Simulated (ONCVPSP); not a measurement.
# Tantalum: generating and testing an ONCV potential

Do these settings give a usable potential? It is generated, then checked for transferability, scattering, ghosts and hardness.

The numbers are computed with ONCVPSP 4.0.1.1 (patched build) (LDA (Perdew-Wang 92), scalar-relativistic, spin-unpolarised reference atom).

### 1 Starting point

Typed settings, in words:

```
element                 : tantalum (Ta, Z = 73)
type                    : optimised norm-conserving Vanderbilt (ONCV)
frozen core             : [Kr] 4d10
valence charge          : 27
reference configuration : 4f13.5 5s2 5p6 5d3.5 6s2
partial waves           : 5s+6s: rc 2.10 bohr, ncon 4, nbas 7, qcut 7.4 1/bohr, 2 projectors; 5p: rc 1.75 bohr, ncon 4, nbas 8, qcut 6.3 1/bohr, 2 projectors, debl 3.4 Ha; 5d: rc 1.70 bohr, ncon 4, nbas 8, qcut 6.3 1/bohr, 2 projectors, debl 3.2 Ha; 4f: rc 0.75 bohr, ncon 4, nbas 8, qcut 22 1/bohr, local
local potential         : the f channel
core correction         : Teter function fitted to the true core (icmod 2), fcfact 0.3
```

An earlier all-electron run gives the scale for the radii.

All-electron outer shells of the reference configuration (LDA (PZ), scalar-relativistic, ld1.x):

| shell | level (eV) | outermost node (bohr) | outermost maximum (bohr) |
| --- | --- | --- | --- |
| 4d | -226.62 | 0.22 | 0.46 |
| 5s | -75.21 | 0.54 | 0.98 |
| 5p | -41.07 | 0.58 | 1.12 |
| 4f | -29.08 | – | 0.44 |
| 6s | -5.72 | 1.31 | 2.71 |
| 5d | -4.29 | 0.65 | 1.54 |
| 6p | -1.48 | 1.57 | 3.80 |

### 2 The generation run

Ta.dat reads:

```
# ATOM AND REFERENCE CONFIGURATION
# atsym  z   nc   nv     iexc    psfile
  Ta 73.00    9    5  -001012      upf
#
#   n    l    f
    1    0    2.00
    2    0    2.00
    2    1    6.00
    3    0    2.00
    3    1    6.00
    3    2   10.00
    4    0    2.00
    4    1    6.00
    4    2   10.00
    4    3   13.50
    5    0    2.00
    5    1    6.00
    5    2    3.50
    6    0    2.00
#
# PSEUDOPOTENTIAL AND OPTIMIZATION
# lmax
    3
#
#   l,   rc,      ep,       ncon, nbas, qcut
    0    2.10    0.00    4    7    7.40
    1    1.75    0.00    4    8    6.30
    2    1.70    0.00    4    8    6.30
    3    0.75    0.00    4    8   22.00
#
# LOCAL POTENTIAL
# lloc, lpopt,  rc(5),   dvloc0
    3    5    0.75    0.00
#
# VANDERBILT-KLEINMAN-BYLANDER PROJECTORs
# l, nproj, debl
    0    2    3.20
    1    2    3.40
    2    2    3.20
    3    0    1.10
#
# MODEL CORE CHARGE
# icmod, fcfact, rcfact
    2    0.30    1.15
#
# LOG DERIVATIVE ANALYSIS
# epsh1, epsh2, depsh
   -4.00    5.00    0.02
#
# OUTPUT GRID
# rlmax, drl
    6.00    0.01
#
# TEST CONFIGURATIONS
# ncnf
    4
# nvcnf
#   n    l    f
    5
    4    3   14.00
    5    0    2.00
    5    1    6.00
    5    2    3.00
    6    0    2.00
#
    5
    4    3   14.00
    5    0    2.00
    5    1    6.00
    5    2    3.00
    6    0    1.00
#
    5
    4    3   14.00
    5    0    2.00
    5    1    6.00
    5    2    3.00
    6    0    0.00
#
    5
    4    3   14.00
    5    0    2.00
    5    1    6.00
    5    2    4.00
    6    0    1.00
#
```

Started as:

```console
oncvpsp.x < Ta.dat > Ta.out
```

What the program wrote to Ta.out (without the consistency checks and plot data):

```text
ONCVPSP  (Optimized Norm-Conservinng Vanderbilt PSeudopotential)
scalar-relativistic version 4.0.1.1, modified

#   n    l    f        energy (Ha)
    1    0    2.00    -2.4739312E+03
    2    0    2.00    -4.2523642E+02
    2    1    6.00    -3.7280499E+02
    3    0    2.00    -9.7551699E+01
    3    1    6.00    -8.1960128E+01
    3    2   10.00    -6.3736080E+01
    4    0    2.00    -2.0005424E+01
    4    1    6.00    -1.4883690E+01
    4    2   10.00    -8.3280357E+00
    4    3   13.50    -1.0685822E+00
    5    0    2.00    -2.7642270E+00
    5    1    6.00    -1.5094701E+00
    5    2    3.50    -1.5767759E-01
    6    0    2.00    -2.0976679E-01

Reference configufation results
  iterations    28
  all-electron total energy (Ha)   -1.55949214D+04

Begin loop to  construct optimized pseudo wave functions
and semi-local pseudopoentials for all angular momenta

Calculating optimized projector #   1

 for l=   0

    Fraction of norm inside rc  0.987785
    Optimizing pswf for qcut=   7.39 a_B^-1,  ecut=  27.34 Ha
    Residual kinetic energy error=  3.58D-08 Ha

    Energy error per electron        Cutoff
         Ha          eV             Ha
         0.01000     0.27211        9.70
         0.00100     0.02721       14.92
         0.00010     0.00272       18.54
         0.00001     0.00027       21.48

Calculating optimized projector #   2

 for l=   0

    Fraction of norm inside rc  0.137404
    Optimizing pswf for qcut=   7.39 a_B^-1,  ecut=  27.34 Ha
    Residual kinetic energy error=  5.08D-08 Ha

    Energy error per electron        Cutoff
         Ha          eV             Ha
         0.01000     0.27211        5.71
         0.00100     0.02721       14.42
         0.00010     0.00272       18.66
         0.00001     0.00027       21.88

   Wellstate for l =  1  n =  7
     eigenvalue =   1.8905
     asymptotic potential =   2.3905
     half-point radius =  3.4488

Calculating optimized projector #   1

 for l=   1

    Fraction of norm inside rc  0.860344
    Optimizing pswf for qcut=   6.30 a_B^-1,  ecut=  19.82 Ha
    Residual kinetic energy error=  4.83D-05 Ha

    Energy error per electron        Cutoff
         Ha          eV             Ha
         0.01000     0.27211        8.11
         0.00100     0.02721       10.28
         0.00010     0.00272       17.81
         0.00001     0.00027       58.68

Calculating optimized projector #   2

 for l=   1

    Fraction of norm inside rc  0.099286
    Optimizing pswf for qcut=   6.30 a_B^-1,  ecut=  19.82 Ha
    Residual kinetic energy error=  2.53D-04 Ha

    Energy error per electron        Cutoff
         Ha          eV             Ha
         0.01000     0.27211        8.04
         0.00100     0.02721       13.84
         0.00010     0.00272       30.11
         0.00001     0.00027       80.03

   Wellstate for l =  2  n =  7
     eigenvalue =   3.0423
     asymptotic potential =   3.5423
     half-point radius =  3.2920

Calculating optimized projector #   1

 for l=   2

    Fraction of norm inside rc  0.384024
    Optimizing pswf for qcut=   6.29 a_B^-1,  ecut=  19.78 Ha
    Residual kinetic energy error=  3.78D-06 Ha

    Energy error per electron        Cutoff
         Ha          eV             Ha
         0.01000     0.27211       10.15
         0.00100     0.02721       13.64
         0.00010     0.00272       16.38
         0.00001     0.00027       19.16

Calculating optimized projector #   2

 for l=   2

    Fraction of norm inside rc  0.105919
    Optimizing pswf for qcut=   6.29 a_B^-1,  ecut=  19.78 Ha
    Residual kinetic energy error=  5.22D-05 Ha

    Energy error per electron        Cutoff
         Ha          eV             Ha
         0.01000     0.27211       12.25
         0.00100     0.02721       15.90
         0.00010     0.00272       19.30
         0.00001     0.00027       31.63

Calculating optimized projector #   1

 for l=   3

    Fraction of norm inside rc  0.725951
    Optimizing pswf for qcut=  22.03 a_B^-1,  ecut= 242.60 Ha
    Residual kinetic energy error=  5.39D-05 Ha

    Energy error per electron        Cutoff
         Ha          eV             Ha
         0.01000     0.27211      192.93
         0.00100     0.02721      216.43
         0.00010     0.00272      236.39
         0.00001     0.00027      472.81

Construct Vanderbilt / Kleinmman-Bylander projectors

B matrix Hermiticity error, ll=   0
   1   2    3.2590E-04

  Orthonormal projector coefficients  4.7064E+01  1.8385E+00

B matrix Hermiticity error, ll=   1
   1   2   -4.7793E-04

  Orthonormal projector coefficients  3.2976E+01  1.4443E+00

B matrix Hermiticity error, ll=   2
   1   2   -3.0882E-04

  Orthonormal projector coefficients  1.8898E+01  9.2272E-01

Model core correction analysis
  based on d2Exc/dn_idn_j

d2excae - all-electron derivatives

   -2.388673D-02   -1.141152D-02   -8.303337D-03   -2.906342D-03
   -9.171309D-04
   -1.141141D-02   -2.536062D-02   -2.253178D-02   -1.012562D-02
   -1.918894D-03
   -8.303258D-03   -2.253178D-02   -2.264869D-02   -1.331838D-02
   -3.222682D-03
   -2.906320D-03   -1.012565D-02   -1.331836D-02   -1.654499D-02
   -1.280937D-02
   -9.171247D-04   -1.918881D-03   -3.222555D-03   -1.280748D-02
   -2.170940D-02

d2excps - pseudofunction derivatives with no core correction

   -4.754232D-02   -2.118999D-02   -1.216874D-02   -3.296873D-03
   -1.682640D-03
   -2.119007D-02   -2.492438D-02   -2.213629D-02   -1.003564D-02
   -1.991223D-03
   -1.216873D-02   -2.213623D-02   -2.338712D-02   -1.382402D-02
   -3.236620D-03
   -3.296861D-03   -1.003564D-02   -1.382400D-02   -1.686969D-02
   -1.281630D-02
   -1.682655D-03   -1.991216D-03   -3.236492D-03   -1.281441D-02
   -2.171532D-02

rms 2nd derivative error    5.599574E-03

amplitude prefactor, scale prefactor
    5.2420    1.3038

d2excps - pseudofunction derivatives with core correction

   -3.295109D-02   -1.587287D-02   -9.834887D-03   -2.927082D-03
   -1.240320D-03
   -1.587284D-02   -2.130886D-02   -2.015854D-02   -9.614122D-03
   -1.726623D-03
   -9.834821D-03   -2.015845D-02   -2.205740D-02   -1.351044D-02
   -3.105113D-03
   -2.927061D-03   -9.614100D-03   -1.351042D-02   -1.678674D-02
   -1.279091D-02
   -1.240317D-03   -1.726601D-03   -3.104983D-03   -1.278902D-02
   -2.169468D-02

rms 2nd derivative error    2.495284E-03

Pseudoatom total energy -338.926493

Diagnostic tests using Vanderbilt-Kleinman-Bylander pseudopotentials
  1 or more projectors used as specified by nproj input data

   l    rcore       rmatch      e in        delta e   norm test  slope test

   0   2.1017566   2.1655705  -2.7642270   0.0000006   1.0001658   1.0001449
   0   2.1017566   2.1655705  -0.2097668   0.0000003   1.0000605   1.0000609

   1   1.7564792   1.8098097  -1.5094701  -0.0000027   1.0001375   1.0001467
   1   1.7564792   1.8098097   1.8905299   0.0000585   1.0003152   1.0003152

   2   1.7047202   1.7564792  -0.1576776   0.0000047   1.0000662   1.0000909
   2   1.7047202   1.7564792   3.0423224   0.0000440   1.0003508   1.0003508

   3   0.7511553   0.7739620  -1.0685822   0.0001027   1.0000214   0.9999400

 Testing for bound ghosts
   n   l    E NL Schr. Eq   E Basis Diag.   E Cutoff

       0                      -42.094845     43.41  WARNING - GHOST(-)
   1   0       -2.764226       -2.754783     43.41
   2   0       -0.209766       -0.195281     43.41

       1                      -21.934559     98.43  WARNING - GHOST(-)
   2   1       -1.509473       -1.507922     98.43

       2                       -5.885284    118.22  WARNING - GHOST(-)
   3   2       -0.157673       -0.145787    118.22

 Testing for highly-localized positive-energy ghosts
       l    <radius>/rc     E Basis Diag.   E Cutoff

       0        0.210156        0.093309     43.41  WARNING - GHOST(+)

Test configuration 0

   n   l     f        eae           eps        diff
   1   0  2.0000-2473.93118894
   2   0  2.0000 -425.23641788
   2   1  6.0000 -372.80498701
   3   0  2.0000  -97.55169872
   3   1  6.0000  -81.96012751
   3   2 10.0000  -63.73608022
   4   0  2.0000  -20.00542359
   4   1  6.0000  -14.88368994
   4   2 10.0000   -8.32803575
   4   3 13.5000   -1.06858223   -1.06847956    1.03D-04
   5   0  2.0000   -2.76422704   -2.76422641    6.27D-07
   5   1  6.0000   -1.50947007   -1.50947279   -2.72D-06
   5   2  3.5000   -0.15767759   -0.15767289    4.70D-06
   6   0  2.0000   -0.20976679   -0.20976646    3.26D-07

    Total energies and differences
      AE_ref= -1.55949214D+04  AE_tst= -1.55949214D+04  dif=  0.00D+00
      PS_ref= -3.38926493D+02  PS_tst= -3.38926493D+02  dif= -5.12D-13
      PSP excitation error=  5.12D-13

Test configuration 1

   n   l     f        eae           eps        diff
   1   0  2.0000-2473.77031256
   2   0  2.0000 -425.06208905
   2   1  6.0000 -372.63264963
   3   0  2.0000  -97.35483788
   3   1  6.0000  -81.76368361
   3   2 10.0000  -63.54186609
   4   0  2.0000  -19.82407657
   4   1  6.0000  -14.70738333
   4   2 10.0000   -8.15837441
   4   3 14.0000   -0.91612882   -0.91248568    3.64D-03
   5   0  2.0000   -2.68982487   -2.67736140    1.25D-02
   5   1  6.0000   -1.45389064   -1.45240153    1.49D-03
   5   2  3.0000   -0.13900802   -0.14023971   -1.23D-03
   6   0  2.0000   -0.20626629   -0.20549972    7.67D-04

    Total energies and differences
      AE_ref= -1.55949214D+04  AE_tst= -1.55953442D+04  dif= -4.23D-01
      PS_ref= -3.38926493D+02  PS_tst= -3.39347119D+02  dif= -4.21D-01
      PSP excitation error= -2.21D-03

Test configuration 2

   n   l     f        eae           eps        diff
   1   0  2.0000-2474.04028140
   2   0  2.0000 -425.33030804
   2   1  6.0000 -372.90093880
   3   0  2.0000  -97.62313853
   3   1  6.0000  -82.03198611
   3   2 10.0000  -63.81005602
   4   0  2.0000  -20.09243828
   4   1  6.0000  -14.97572689
   4   2 10.0000   -8.42663470
   4   3 14.0000   -1.18428729   -1.18209952    2.19D-03
   5   0  2.0000   -2.95784342   -2.94578996    1.21D-02
   5   1  6.0000   -1.72213146   -1.72063908    1.49D-03
   5   2  3.0000   -0.39533187   -0.39657003   -1.24D-03
   6   0  1.0000   -0.43753262   -0.43660720    9.25D-04

    Total energies and differences
      AE_ref= -1.55949214D+04  AE_tst= -1.55950247D+04  dif= -1.03D-01
      PS_ref= -3.38926493D+02  PS_tst= -3.39028360D+02  dif= -1.02D-01
      PSP excitation error= -1.48D-03

Test configuration 3

   n   l     f        eae           eps        diff
   1   0  2.0000-2474.35260788
   2   0  2.0000 -425.64023169
   2   1  6.0000 -373.21097073
   3   0  2.0000  -97.93277729
   3   1  6.0000  -82.34163088
   3   2 10.0000  -64.11960479
   4   0  2.0000  -20.40215602
   4   1  6.0000  -15.28544159
   4   2 10.0000   -8.73625985
   4   3 14.0000   -1.49362762   -1.49313740    4.90D-04
   5   0  2.0000   -3.26645362   -3.25479071    1.17D-02
   5   1  6.0000   -2.02985650   -2.02824580    1.61D-03
   5   2  3.0000   -0.68465087   -0.68579354   -1.14D-03

    Total energies and differences
      AE_ref= -1.55949214D+04  AE_tst= -1.55944624D+04  dif=  4.59D-01
      PS_ref= -3.38926493D+02  PS_tst= -3.38466925D+02  dif=  4.60D-01
      PSP excitation error= -6.22D-04

Test configuration 4

   n   l     f        eae           eps        diff
   1   0  2.0000-2473.71116078
   2   0  2.0000 -424.99979735
   2   1  6.0000 -372.57047490
   3   0  2.0000  -97.29341566
   3   1  6.0000  -81.70225874
   3   2 10.0000  -63.48013222
   4   0  2.0000  -19.76244063
   4   1  6.0000  -14.64561627
   4   2 10.0000   -8.09633776
   4   3 14.0000   -0.85412761   -0.85271062    1.42D-03
   5   0  2.0000   -2.62816517   -2.61596845    1.22D-02
   5   1  6.0000   -1.39640311   -1.39426891    2.13D-03
   5   2  4.0000   -0.10403270   -0.10448451   -4.52D-04
   6   0  1.0000   -0.18953013   -0.18860686    9.23D-04

    Total energies and differences
      AE_ref= -1.55949214D+04  AE_tst= -1.55952675D+04  dif= -3.46D-01
      PS_ref= -3.38926493D+02  PS_tst= -3.39271922D+02  dif= -3.45D-01
      PSP excitation error= -6.86D-04
```

Wall time 5.9 s (1 thread of Neoverse-V1, shared host).

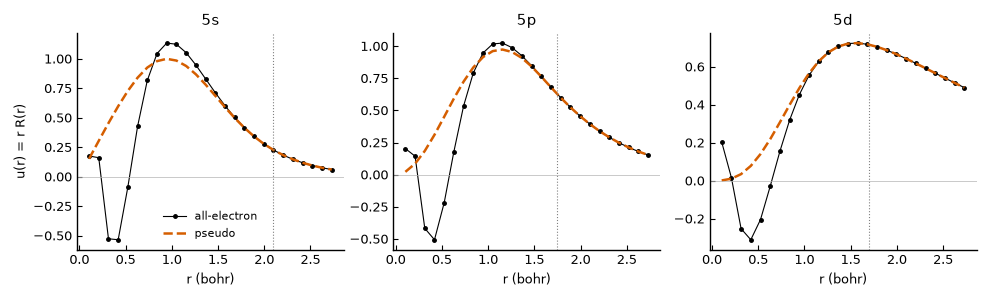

All-electron and pseudo partial waves (5s, 5p, 5d), with the matching radii dotted. The curves join 26 sampled radii, too few to resolve the innermost nodes.

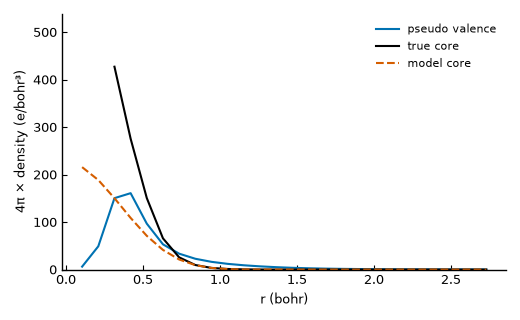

Valence density, true core and model core. The true core is left out near the nucleus, where the program caps it.

### 3 Transferability, from the output's test configurations

Energies count from the reference configuration 4f13.5 5s2 5p6 5d3.5 6s2; the error is all-electron less pseudo.

```tsv
valence configuration	charge	ΔE all-electron (eV)	error AE − PS (meV)
4f14 5s2 5p6 5d3 6s2	0	-11.506	-60
4f14 5s2 5p6 5d3 6s1	+1	-2.812	-40
4f14 5s2 5p6 5d3 6s0	+2	12.489	-17
4f14 5s2 5p6 5d4 6s1	0	-9.418	-19
```

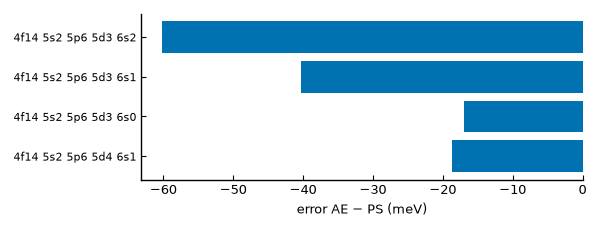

Error of the potential in each test configuration.

### 4 Logarithmic derivatives

Taken from the files of the generation run. The phase is arctan(r·R′/R) of the radial function R, unwrapped, with energies in Ha. A pole is an energy at which the radial function vanishes at the test radius. The pseudo phase is shifted by a multiple of π to meet the all-electron one at the reference energy. Levels narrower than the energy grid can be missing from the poles. The last column is the largest difference on the grid between −0.5 and +0.5 Ha.

| channel | radius (bohr) | reference (Ha) | poles AE | poles PS | window around the reference with phases within 0.05 rad (Ha) | largest difference near zero (rad) |
| --- | --- | --- | --- | --- | --- | --- |
| s | 2.13 | -0.21 | -2.67, 2.97 | -2.67, 0.07, 3.04 | below 0.0 | 3.133 |
| p | 1.78 | -1.51 | -0.77 | -0.77 | the whole range | 0.000 |
| d | 1.73 | -0.16 | 1.78 | 1.78 | the whole range | 0.000 |
| f | 0.76 | -1.07 | 2.54 | 2.92 | above -3.7 | 0.006 |

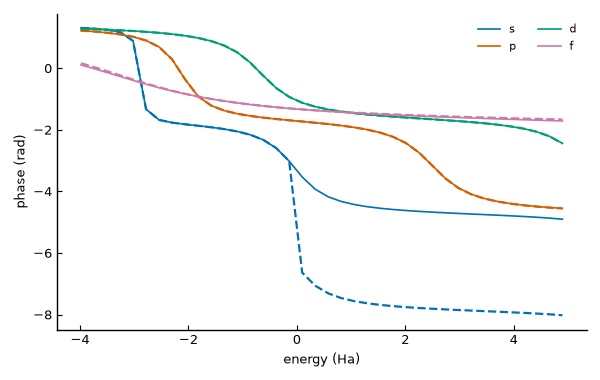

All-electron (solid) and pseudo (dashed) phases against energy.

### 5 Convergence and ghost test

From the same output: the cutoffs (Ha) at which the residual kinetic energy of the hardest occupied pseudo-wave falls to 1 and 0.1 mHa per electron are 216 Ha and 236 Ha.

The program's own ghost test: GHOST(-) flagged for s at -1145.5 eV, p at -596.9 eV, d at -160.1 eV; GHOST(+) flagged for s at 2.54 eV.

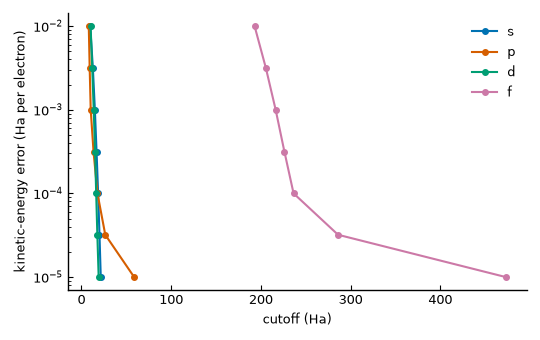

Convergence profile of the first projector's wave in each channel.

### 6 Outcome

| quantity | value |
| --- | --- |
| cutoffs for 1 and 0.1 mHa per electron, occupied waves | 216 Ha and 236 Ha |
| bound ghosts | s at -1145.46 eV, p at -596.87 eV, d at -160.15 eV |
| GHOST(+) flags | s at 3 eV |
| largest test error (AE − PS) | -60 meV, for 4f14 5s2 5p6 5d3 6s2 |
| largest phase difference near zero energy, channels read | 3.133 rad |
| rms error of d²Exc/dn², without and with the model core | 5.60 and 2.50 mHa |

**Reading.** A bound ghost (s, p, d) makes it unfit for use: electrons can fall into a state that the atom doesn't have. The worst unpolarised test, 4f14 5s2 5p6 5d3 6s2, is off by 60 meV on 11.5 eV; by total energies transferability rates as fair. By its cutoff, 216 Ha for the looser tolerance, it is very hard. At the looser tolerance the 4f wave is the slowest; 5s needs 15 Ha. Near zero energy the largest phase difference among the channels read is 3.13 rad, in the s channel (at the energies tabulated). A step near π is an extra or missing state, not a misfit of shape. The pseudo curves have a pole with no partner nearby in the atom's: s at 0.07 Ha. At positive energy that is a spurious or a displaced resonance. The program also flags highly localised states, GHOST(+) (s). These are tests on the free atom; a crystal test is still owed.
